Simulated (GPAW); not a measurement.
**CsPbCl3: optical spectrum from first principles**

Aim: the dielectric function of CsPbCl3, and the optical constants that follow from it.

Main program and level: GPAW 26.7.0; DFT, LDA, plane-wave PAW (GPAW data sets), scalar-relativistic, RPA, optical limit.

### 1. The structure

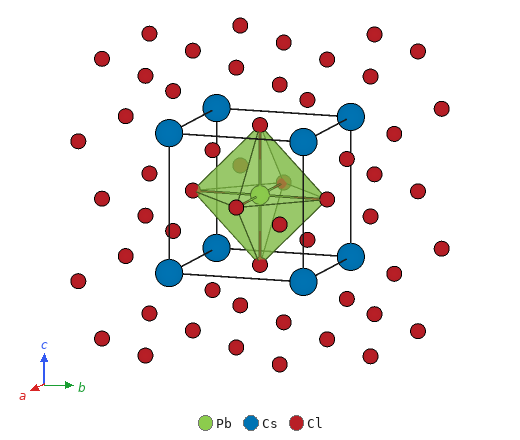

The cell as given, slightly off an axis (lead green, caesium blue, chlorine red). Some periodic images of atoms are drawn too.

Structure file:

```cif
data_structure
_symmetry_space_group_name_H-M 'Pm-3m'
_symmetry_Int_Tables_number 221
_cell_length_a 5.6050
_cell_length_b 5.6050
_cell_length_c 5.6050
_cell_angle_alpha 90.000
_cell_angle_beta 90.000
_cell_angle_gamma 90.000
_cell_volume 176.09
loop_
_atom_site_label
_atom_site_type_symbol
_atom_site_symmetry_multiplicity
_atom_site_Wyckoff_symbol
_atom_site_fract_x
_atom_site_fract_y
_atom_site_fract_z
_atom_site_occupancy
Pb1 Pb 1 b 0.50000 0.50000 0.50000 1
Cs1 Cs 1 a 0.00000 0.00000 0.00000 1
Cl1 Cl 3 c 0.50000 0.00000 0.50000 1
```

### 2. Ground state

The self-consistent density comes first; it also tells whether there is a gap, which decides the occupations and the need for a Drude term.

This step: DFT, LDA, plane-wave PAW (GPAW data sets), scalar-relativistic, ground state (GPAW 26.7.0).

Input file gs.py:

```python
from ase import Atoms
from ase.dft.bandgap import bandgap
from gpaw import GPAW, PW, FermiDirac

atoms = Atoms(['Pb', 'Cs', 'Cl', 'Cl', 'Cl'],
              cell=[[5.605000000000, 0.000000000000, 0.000000000000],
                    [0.000000000000, 5.605000000000, 0.000000000000],
                    [0.000000000000, 0.000000000000, 5.605000000000]],
              scaled_positions=[[0.500000000000, 0.500000000000, 0.500000000000],
                                [0.000000000000, 0.000000000000, 0.000000000000],
                                [0.500000000000, 0.000000000000, 0.500000000000],
                                [0.000000000000, 0.500000000000, 0.500000000000],
                                [0.500000000000, 0.500000000000, 0.000000000000]],
              pbc=[True, True, True])
atoms.calc = GPAW(mode=PW(400), xc='LDA', kpts={'size': (4, 4, 4), 'gamma': True},
                  occupations=FermiDirac(0.05), maxiter=150, txt='gs.txt')
print('energy (eV)', atoms.get_potential_energy())
print('Fermi level (eV)', atoms.calc.get_fermi_level())
print('valence electrons', atoms.calc.get_number_of_electrons())
print('gap (eV)', bandgap(atoms.calc, output=None)[0])
print('direct gap (eV)', bandgap(atoms.calc, direct=True, output=None)[0])
atoms.calc.write('gs.gpw')
```

Run with:

```sh
OMP_NUM_THREADS=1 python gs.py
```

Numbers of over 12 decimals in the logs are rounded to 6 here.

The program printed:

```text
__  _  _
 | _ |_)|_||  |
 |__||  | ||/\| - 26.7.0

Versions:
  Python: 3.12.14
  ASE:    3.29.0
  Numpy:  2.5.5
  Scipy:  1.18.1
  Libxc:  7.0.0

Input parameters:
  mode=PW(ecut=400.0),
  kpts=MonkhorstPack(size=(4, 4, 4), gamma=True),
  maxiter=150,
  occupations=Occupations(name='fermi-dirac', width=0.05, fixmagmom=False),
  xc=XC(name='LDA')

Diagonalizing LCAO Hamiltonian
Converting LCAO to pw mode
    .-------------.
   /|             |
  / |             |
 *  |             |
 |  |             |
 | Cl    Pb       |
 |  |   Cl        |
 |  .-------------.
 | /     Cl      /
 |/             /
 Cs------------*

Atoms  # Å, Bohr magnetons
|   | symbol |        x |        y |        z |    initial magnetic moments |
| 0 |     Pb | 2.802500 | 2.802500 | 2.802500 | ( 0.0000,  0.0000,  0.0000) |
| 1 |     Cs | 0.000000 | 0.000000 | 0.000000 | ( 0.0000,  0.0000,  0.0000) |
| 2 |     Cl | 2.802500 | 0.000000 | 2.802500 | ( 0.0000,  0.0000,  0.0000) |
| 3 |     Cl | 0.000000 | 2.802500 | 2.802500 | ( 0.0000,  0.0000,  0.0000) |
| 4 |     Cl | 2.802500 | 2.802500 | 0.000000 | ( 0.0000,  0.0000,  0.0000) |

Unit cell  # Å
| periodic |        x |        y |        z |  lengths |    angles |
|      yes | 5.605000 | 0.000000 | 0.000000 | 5.605000 | 90.000000 |
|      yes | 0.000000 | 5.605000 | 0.000000 | 5.605000 | 90.000000 |
|      yes | 0.000000 | 0.000000 | 5.605000 | 5.605000 | 90.000000 |

Number of symmetries: 48
Symmetry operations  # r_c * U_cc + t_c -> r_c
|    | kind |            matrix            |
|  0 |  E   |  1, 0, 0,  0, 1, 0,  0, 0, 1 |
|  1 |  σ   |  1, 0, 0,  0, 1, 0,  0, 0,-1 |
|  2 |  σ   |  1, 0, 0,  0, 0, 1,  0, 1, 0 |
|  3 |  C4  |  1, 0, 0,  0, 0, 1,  0,-1, 0 |
|  4 |  C4  |  1, 0, 0,  0, 0,-1,  0, 1, 0 |
|  5 |  σ   |  1, 0, 0,  0, 0,-1,  0,-1, 0 |
|  6 |  σ   |  1, 0, 0,  0,-1, 0,  0, 0, 1 |
|  7 |  C2  |  1, 0, 0,  0,-1, 0,  0, 0,-1 |
|  8 |  σ   |  0, 1, 0,  1, 0, 0,  0, 0, 1 |
|  9 |  C2  |  0, 1, 0,  1, 0, 0,  0, 0,-1 |
| 10 |  C3  |  0, 1, 0,  0, 0, 1,  1, 0, 0 |
| 11 |  S6  |  0, 1, 0,  0, 0, 1, -1, 0, 0 |
| 12 |  S6  |  0, 1, 0,  0, 0,-1,  1, 0, 0 |
| 13 |  C3  |  0, 1, 0,  0, 0,-1, -1, 0, 0 |
| 14 |  C4  |  0, 1, 0, -1, 0, 0,  0, 0, 1 |
| 15 |  S4  |  0, 1, 0, -1, 0, 0,  0, 0,-1 |
| 16 |  C3  |  0, 0, 1,  1, 0, 0,  0, 1, 0 |
| 17 |  S6  |  0, 0, 1,  1, 0, 0,  0,-1, 0 |
| 18 |  σ   |  0, 0, 1,  0, 1, 0,  1, 0, 0 |
| 19 |  C4  |  0, 0, 1,  0, 1, 0, -1, 0, 0 |
| 20 |  C2  |  0, 0, 1,  0,-1, 0,  1, 0, 0 |
| 21 |  S4  |  0, 0, 1,  0,-1, 0, -1, 0, 0 |
| 22 |  S6  |  0, 0, 1, -1, 0, 0,  0, 1, 0 |
| 23 |  C3  |  0, 0, 1, -1, 0, 0,  0,-1, 0 |
| 24 |  S6  |  0, 0,-1,  1, 0, 0,  0, 1, 0 |
| 25 |  C3  |  0, 0,-1,  1, 0, 0,  0,-1, 0 |
| 26 |  C4  |  0, 0,-1,  0, 1, 0,  1, 0, 0 |
| 27 |  σ   |  0, 0,-1,  0, 1, 0, -1, 0, 0 |
| 28 |  S4  |  0, 0,-1,  0,-1, 0,  1, 0, 0 |
| 29 |  C2  |  0, 0,-1,  0,-1, 0, -1, 0, 0 |
| 30 |  C3  |  0, 0,-1, -1, 0, 0,  0, 1, 0 |
| 31 |  S6  |  0, 0,-1, -1, 0, 0,  0,-1, 0 |
| 32 |  C4  |  0,-1, 0,  1, 0, 0,  0, 0, 1 |
| 33 |  S4  |  0,-1, 0,  1, 0, 0,  0, 0,-1 |
| 34 |  S6  |  0,-1, 0,  0, 0, 1,  1, 0, 0 |
| 35 |  C3  |  0,-1, 0,  0, 0, 1, -1, 0, 0 |
| 36 |  C3  |  0,-1, 0,  0, 0,-1,  1, 0, 0 |
| 37 |  S6  |  0,-1, 0,  0, 0,-1, -1, 0, 0 |
| 38 |  σ   |  0,-1, 0, -1, 0, 0,  0, 0, 1 |
| 39 |  C2  |  0,-1, 0, -1, 0, 0,  0, 0,-1 |
| 40 |  σ   | -1, 0, 0,  0, 1, 0,  0, 0, 1 |
| 41 |  C2  | -1, 0, 0,  0, 1, 0,  0, 0,-1 |
| 42 |  C2  | -1, 0, 0,  0, 0, 1,  0, 1, 0 |
| 43 |  S4  | -1, 0, 0,  0, 0, 1,  0,-1, 0 |
| 44 |  S4  | -1, 0, 0,  0, 0,-1,  0, 1, 0 |
| 45 |  C2  | -1, 0, 0,  0, 0,-1,  0,-1, 0 |
| 46 |  C2  | -1, 0, 0,  0,-1, 0,  0, 0, 1 |
| 47 |  i   | -1, 0, 0,  0,-1, 0,  0, 0,-1 |

BZ-sampling:
  Number of BZ points: 64
  Number of IBZ points: 10

  Monkhorst-Pack size: [4, 4, 4]
  Monkhorst-Pack shift: [0.125, 0.125, 0.125]

K-points  # in reciprocal-cell coordinates
|   |                                coordinates |     weight |
| 0 | (  0.00000000,   0.00000000,   0.00000000) | 0.01562500 |
| 1 | (  0.25000000,   0.00000000,   0.00000000) | 0.09375000 |
| 2 | (  0.25000000,   0.25000000,   0.00000000) | 0.18750000 |
| 3 | (  0.25000000,   0.25000000,   0.25000000) | 0.12500000 |
| 4 | (  0.50000000,   0.00000000,   0.00000000) | 0.04687500 |
| 5 | (  0.50000000,   0.25000000,   0.00000000) | 0.18750000 |
| 6 | (  0.50000000,   0.25000000,   0.25000000) | 0.18750000 |
| 7 | (  0.50000000,   0.50000000,   0.00000000) | 0.04687500 |
| 8 | (  0.50000000,   0.50000000,   0.25000000) | 0.09375000 |
| 9 | (  0.50000000,   0.50000000,   0.50000000) | 0.01562500 |

Plane wave coefficients: 3218
Cutoff: 400.0 eV

Spin-components: 1 (collinear spins)
Bands:           26
Projectors:      26
Spin-degeneracy: 2
Datatype:        complex128

Parallelization:
  kpt:    1
  domain: 1
  band:   1

Density:
  Valence electrons: 44.0
  Components: 1
  Grid points: [27 27 27]
  Charge: 0.0  # |e|

Potential:
  Grid points: [27 27 27]

species:
  Pb:
    name:    Lead
    id:
    Z:       82.0
    valence: 14
    core:    68
    charge:  0.0  # [|e|]
    compensation charges:
      type: gauss
      rc: 0.38  # [Å]
      lmax: 2
    cutoffs:
      filter: 2.36  # [Å]
      core: 2.43  # [Å]
    projectors
    | kind |    occ | energy [eV] | rcut [Å] |
    |   6s |  2.000 |     -12.249 |    1.259 |
    |   6p |  2.000 |      -3.713 |    1.275 |
    |   5d | 10.000 |     -21.326 |    1.217 |
    |    s |        |      14.962 |    1.259 |
    |    p |        |      23.498 |    1.275 |
    |    d |        |       5.885 |    1.217 |

    Using partial waves for Pb as LCAO basis

  Cs:
    name:    Caesium
    id:
    Z:       55.0
    valence: 9
    core:    46
    charge:  0.0  # [|e|]
    compensation charges:
      type: gauss
      rc: 0.33  # [Å]
      lmax: 2
    cutoffs:
      filter: 2.06  # [Å]
      core: 2.51  # [Å]
    projectors
    | kind |    occ | energy [eV] | rcut [Å] |
    |   5s |  2.000 |     -26.872 |    1.164 |
    |   6s |  1.000 |      -2.224 |    1.164 |
    |   5p |  6.000 |     -13.611 |    1.058 |
    |    p |        |      13.601 |    1.058 |
    |    d |        |       0.000 |    1.058 |

    Using partial waves for Cs as LCAO basis

  Cl:
    name:    Chlorine
    id:
    Z:       17.0
    valence: 7
    core:    10
    charge:  0.0  # [|e|]
    compensation charges:
      type: gauss
      rc: 0.25  # [Å]
      lmax: 2
    cutoffs:
      filter: 1.40  # [Å]
      core: 1.49  # [Å]
    projectors
    | kind |    occ | energy [eV] | rcut [Å] |
    |   3s |  2.000 |     -20.688 |    0.794 |
    |   3p |  5.000 |      -8.701 |    0.794 |
    |    s |        |       6.523 |    0.794 |
    |    p |        |      18.511 |    0.794 |
    |    d |        |       0.000 |    0.794 |

    Using partial waves for Cl as LCAO basis

Reference energy: -816162.587796  # eV

eigensolver:
  PPCG
  Converge bands: occupied
  niter=2

density mixing:
  MSR1-Mixer
  Pratt-step length: 0.05
  Maximum mixing coefficient: 0.75
  Old densities: 10
  SVD Regularization: 0.005
  Good broyden scale: 1.0
  Trust region scale: 1.0
  Backstep threshold: 4.0
  History deletion threshold: 6.0
  Fourier metric: weight=20.0, sigma=0.015

occupation numbers:
  Fermi-Dirac:
    width: 0.0500  # eV

poisson solver:
  ecut: 3200.0  # eV

xc functional:
  name: None

convergence criteria:
- Maximum [total energy] change in last 3 cyles: 0.0005 eV / valence electron
- Maximum integral of absolute [dens]ity change: 0.0001 electrons / valence electron
- Maximum integral of absolute [eigenst]ate change: 4e-08 eV^2 / valence electron
maximum number of iterations: 150

SCF iterations
|iter     |      energy | eigst |  dens |
|iter:   1||  -20.118506 | -0.11 |       |
|iter:   2||  -19.995199 | -1.82 | -1.27 |
|iter:   3||  -19.434142 | -1.43 | -1.31 |
|iter:   4||  -19.421838 | -3.00 | -1.86 |
|iter:   5||  -19.421742c| -4.42 | -2.31 |
|iter:   6||  -19.421792c| -5.24 | -3.01 |
|iter:   7||  -19.421793c| -6.44 | -3.66 |
|iter:   8||  -19.421793c| -7.49c| -4.18c|

Converged in 8 steps
SCF loop duration: 9.589 s (1.199 s/step)
Energy contributions relative to reference atoms: (reference = -816162.587796)

Energy contributions:
  Kinetic:          23.951355
  Coulomb:         -25.214233
  Zero:             -0.081965
  External:          0.000000
  Xc:              -18.076951
  Entropy:          -0.000000
  Spinorbit:         0.000000
  ----------------------------
  Free energy:     -19.421793
  Extrapolated:    -19.421793

dipole moment: (-52.552266, -52.552266, -52.552266)  # |e|*Ang

Fermi level: 3.556
Eigenvalues  # (at kpt = [0.000, 0.000, 0.000])
| band index |      eig [eV] | occ [0-2] |
|          0 |       -18.575 |     2.000 |
|        ... |               |           |
|         14 |        -1.986 |     2.000 |
|         15 |        -1.986 |     2.000 |
|         16 |         0.129 |     2.000 |
|         17 |         0.129 |     2.000 |
|         18 |         0.129 |     2.000 |
|         19 |         0.239 |     2.000 |
|         20 |         0.239 |     2.000 |
|         21 |         0.239 |     2.000 |
|         22 |         5.708 |     0.000 |
|         23 |         8.725 |     0.000 |
|         24 |         8.725 |     0.000 |
|         25 |         8.725 |     0.000 |

Gap: 1.679 eV
Transition (v -> c):
  (s=0, k=9, n=21, [0.50, 0.50, 0.50]) -> (s=0, k=9, n=22, [0.50, 0.50, 0.50])
No difference between direct/indirect transitions

--- standard output ---
energy (eV) -19.421793
Fermi level (eV) 3.555718
valence electrons 44.0
gap (eV) 1.679471
direct gap (eV) 1.679471
```

The job ended after 11 s (1 thread of Arm Neoverse V2, shared host; peak memory 0.17 GiB).

Read-outs, printed or worked out from the files:

| Item | Value |
| --- | --- |
| energy | -19.42 eV |
| Fermi energy | 3.556 eV |
| gap on the k-mesh | 1.679 eV |
| direct gap on the mesh | 1.679 eV |
| electrons | 44 |

There is a gap, 1.68 eV on this mesh (points off the mesh can give less), so no carriers' term is needed.

### 3. Bands for the response

At the fixed density, many empty bands are solved on the mesh of the response, since the spectrum sums over them.

This step: DFT, LDA, plane-wave PAW (GPAW data sets), scalar-relativistic, bands at fixed density (GPAW 26.7.0).

Input file nscf.py:

```python
from ase.dft.bandgap import bandgap
from gpaw import GPAW, FermiDirac

calc = GPAW('gs.gpw').fixed_density(kpts={'size': (6, 6, 6), 'gamma': True}, nbands=84, convergence={'bands': 78},
                                    occupations=FermiDirac(0.001), txt='nscf.txt')
print('gap (eV)', bandgap(calc, output=None)[0])
print('direct gap (eV)', bandgap(calc, direct=True, output=None)[0])
print('top band over the Fermi level (eV)', min(calc.get_eigenvalues(kpt=k)[77] for k in range(len(calc.get_ibz_k_points()))) - calc.get_fermi_level())
calc.write('full.gpw', mode='all')
```

Run with:

```sh
OMP_NUM_THREADS=1 python nscf.py
```

The program printed:

```text
Diagonalizing LCAO Hamiltonian
Converting LCAO to pw mode
convergence criteria:
- Maximum integral of absolute [eigenst]ate change: 4e-08 eV^2 / valence electron
maximum number of iterations: 150

SCF iterations
|iter     |      energy | eigst |  dens |
|iter:   1||             | +3.48 |       |
|iter:   2||             | +2.34 |       |
|iter:   3||             | +1.48 |       |
|iter:   4||             | +0.62 |       |
|iter:   5||             | +0.05 |       |
|iter:   6||             | -0.52 |       |
|iter:   7||             | -0.98 |       |
|iter:   8||             | -1.49 |       |
|iter:   9||             | -1.95 |       |
|iter:  10||             | -2.45 |       |
|iter:  11||             | -2.87 |       |
|iter:  12||             | -3.32 |       |
|iter:  13||             | -3.68 |       |
|iter:  14||             | -4.11 |       |
|iter:  15||             | -4.44 |       |
|iter:  16||             | -4.84 |       |
|iter:  17||             | -5.15 |       |
|iter:  18||             | -5.47 |       |
|iter:  19||             | -5.80 |       |
|iter:  20||             | -6.08 |       |
|iter:  21||             | -6.41 |       |
|iter:  22||             | -6.73 |       |
|iter:  23||             | -7.01 |       |
|iter:  24||             | -7.32 |       |
|iter:  25||             | -7.63c|       |
SCF steps: 25
  __  _  _
 | _ |_)|_||  |
 |__||  | ||/\| - 26.7.0

Versions:
  Python: 3.12.14
  ASE:    3.29.0
  Numpy:  2.5.5
  Scipy:  1.18.1
  Libxc:  7.0.0

Input parameters:
  mode=PW(ecut=400.0),
  convergence={'bands': 78},
  gpts=array([27, 27, 27]),
  kpts=MonkhorstPack(size=(6, 6, 6), gamma=True),
  maxiter=150,
  nbands=84,
  occupations=Occupations(name='fermi-dirac', width=0.001, fixmagmom=False),
  parallel={},
  xc=XC(name='LDA')

--- standard output ---
gap (eV) 1.679471
direct gap (eV) 1.679471
top band over the Fermi level (eV) 20.975427
```

Wall time 2.9 min (1 thread); peak memory 0.28 GiB.

[end of part 1 of 2]

[Machine, clock and banner lines and Python warnings are left out of the logs.]

[Logs are printed without paths, hosts, clocks, repeated set-up lines and the standing remarks that a program may print on its own settings, such as how far it seeks lower states.]

[Hosts, paths, dates, database ids (printed as entryN), source tags and the programs' standing remarks are cut or masked in the printed files.]
